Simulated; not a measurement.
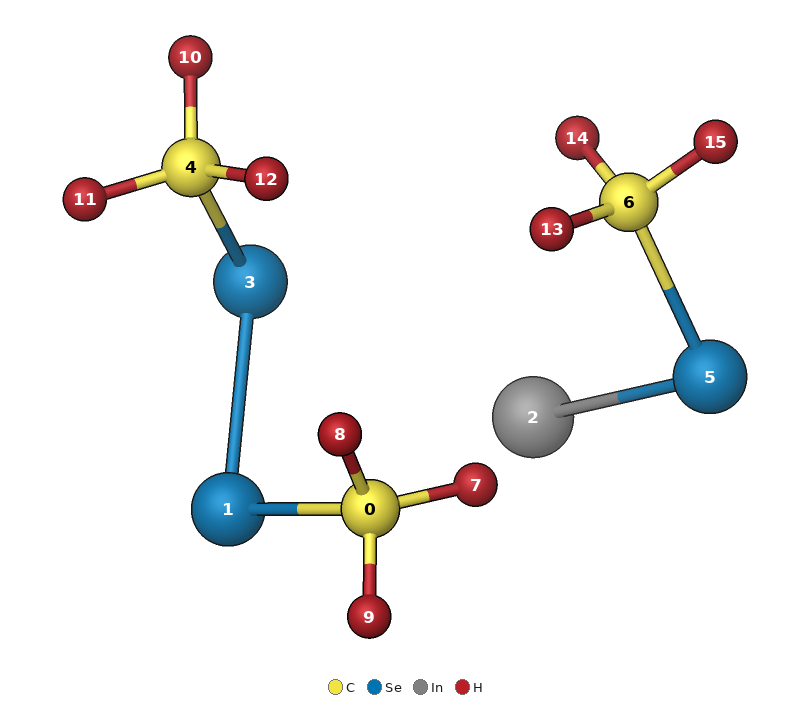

Starting geometry of the run. Atoms are numbered from 0, in the order of the input.

Input file:

```yaml
crystal:
  periodic: [false, false, false]
  atoms:
    - {symbol: C, position_ang: [1.743702, 0.344624, -1.100570]}
    - {symbol: Se, position_ang: [1.161556, -1.352334, -1.855588]}
    - {symbol: In, position_ang: [-2.148040, 0.383118, -2.419191]}
    - {symbol: Se, position_ang: [-0.678579, -1.860928, -0.535877]}
    - {symbol: C, position_ang: [0.167587, -2.091569, 1.204999]}
    - {symbol: Se, position_ang: [-1.398111, 2.510823, -1.016913]}
    - {symbol: C, position_ang: [-1.354180, 1.729487, 0.785133]}
    - {symbol: H, position_ang: [0.941194, 1.083304, -1.144782]}
    - {symbol: H, position_ang: [2.103120, 0.196235, -0.084451]}
    - {symbol: H, position_ang: [2.574410, 0.663875, -1.732395]}
    - {symbol: H, position_ang: [-0.622326, -2.412901, 1.884832]}
    - {symbol: H, position_ang: [0.934905, -2.859190, 1.131188]}
    - {symbol: H, position_ang: [0.585691, -1.148986, 1.550719]}
    - {symbol: H, position_ang: [-0.352571, 1.359855, 1.002603]}
    - {symbol: H, position_ang: [-2.069749, 0.915221, 0.882932]}
    - {symbol: H, position_ang: [-1.611408, 2.516867, 1.491659]}
basis:
  gaussian: {orbitals: def2-SVP}
hamiltonian: {xc: {name: revPBE}}
md: {timestep: 2 fs, n_steps: 20, ensemble: nve, temperature: 1500, initial_velocities: maxwell_boltzmann, seed: 159}
```

It was started with:

```sh
dft run in.yaml --threads 4 --pin off --events-out ev --progress --plain --max-ram 46080MiB --backend cuda --devices 0, --max-vram 37GiB
```

What the program printed (its end):

```
mean field -204438.98320448 eV, -7512.9940590447 hartree, gradient 1.7e-5 eV, S^2 0.000000; 3 other end points of the search recorded, 0 dependent functions left out
the calculation of the forces begins
reference -204438.98326481 eV, -7512.9940612620 hartree; 75, 75 occupied and 134, 134 virtual orbitals, 2350 factors
md step    20: t =    40.00 fs  T =   871.0 K  F+E_penalty+E_count = -204438.98320448 eV  E_kin = 1.576260 eV  conserved = -204437.40694418 eV  (71 SCF iters)
Total energy: -204438.98326481 eV, -7512.9940612620 hartree
Atom 0 at     1.939472     0.670594    -0.878799 Å, force    -4.471314     1.316755    -3.596278 eV/Å
Atom 1 at     1.079552    -1.185785    -1.936142 Å, force     0.106986     1.172600     1.571075 eV/Å
Atom 2 at    -2.129578     0.321030    -2.420316 Å, force     0.071075     0.286319     0.006438 eV/Å
Atom 3 at    -0.761049    -2.011931    -0.434623 Å, force     0.984556     0.284668    -0.451923 eV/Å
Atom 4 at     0.142484    -2.340174     1.306060 Å, force     2.207494     0.698000     0.964007 eV/Å
Atom 5 at    -1.312525     2.611851    -1.064689 Å, force    -0.144050    -0.330305    -0.133260 eV/Å
Atom 6 at    -1.263733     1.518404     0.601271 Å, force    -0.004455     2.911221     2.580961 eV/Å
Atom 7 at     1.028946     1.183252    -0.393960 Å, force     1.328524    -0.751558    -0.449179 eV/Å
Atom 8 at     2.721491     0.347348    -0.324537 Å, force     2.808097    -1.461425     2.479995 eV/Å
Atom 9 at     2.303109     1.348713    -1.724301 Å, force    -0.456214    -0.847377     0.569255 eV/Å
Atom 10 at    -0.486135    -1.977073     2.166493 Å, force     0.094815    -0.037723    -0.601798 eV/Å
Atom 11 at     0.368625    -3.423863     1.479023 Å, force    -0.193117     0.295881    -0.311091 eV/Å
Atom 12 at     1.200169    -1.771210     1.392847 Å, force    -2.156042    -0.970505    -0.368704 eV/Å
Atom 13 at    -0.657885     2.131664     1.452716 Å, force    -1.061819    -1.043799    -1.720374 eV/Å
Atom 14 at    -0.737802     0.599635     0.471658 Å, force     0.316359    -1.263808    -0.109587 eV/Å
Atom 15 at    -2.291181     1.408486     1.055787 Å, force     0.569105    -0.258945    -0.429536 eV/Å
Dipole moment:     0.330295    -0.599638     0.320737 e Å
```

The calculation finished and met its thresholds.

The run behind this (16 atoms in its input) needed 21 s on one NVIDIA H100 GPU, with 4 threads of AMD EPYC 7R13. The host and GPU were shared, so the time is rough. The program was a development build.
